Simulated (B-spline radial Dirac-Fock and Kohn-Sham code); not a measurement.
Neutral seaborgium. Level of theory: Dirac partial waves in the static Dirac–Fock field with Furness–McCarthy exchange, no polarisation or absorption; calculated with a B-spline radial code.

Before looking at the plot, say what to expect. Its caption: Differential cross section for elastic electron scattering and the Sherman function against angle at 52.4 eV, 1.59 keV and 2.99 keV, computed at the marked angles.

At 52.4 eV the cross section is 89.8 bohr²/sr at 5°, 0.96 at 90° and 1.5 at 175°, with minima near 75° and 135°; among the marked angles the Sherman function is largest in size at 130° (−0.95), though it can peak far more sharply between them at a deep minimum; the integral is 50.6 bohr². At 1.59 keV the cross section is 80.2 bohr²/sr at 5°, 0.12 at 90° and 0.96 at 175°, with minima near 65°, 105° and 150°; among the marked angles the Sherman function is largest in size at 105° (−0.83), though it can peak far more sharply between them at a deep minimum; the integral is 9.75 bohr². At 2.99 keV the cross section is 60.3 bohr²/sr at 5°, 0.024 at 90° and 0.47 at 175°, with minima near 90° and 140°; among the marked angles the Sherman function is largest in size at 135° (0.75), though it can peak far more sharply between them at a deep minimum; the integral is 7.29 bohr². The model is rough under about 200 eV.

Here it is:

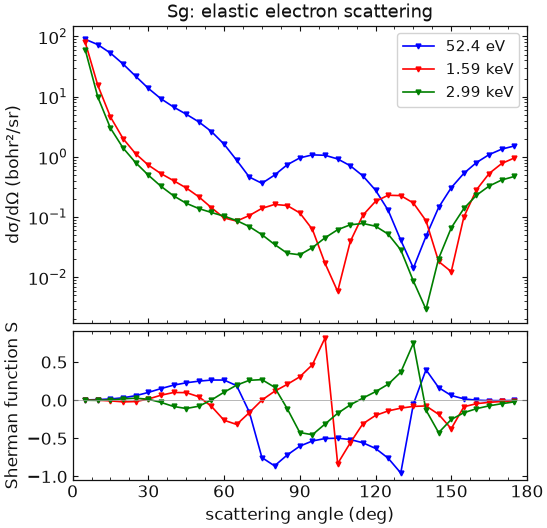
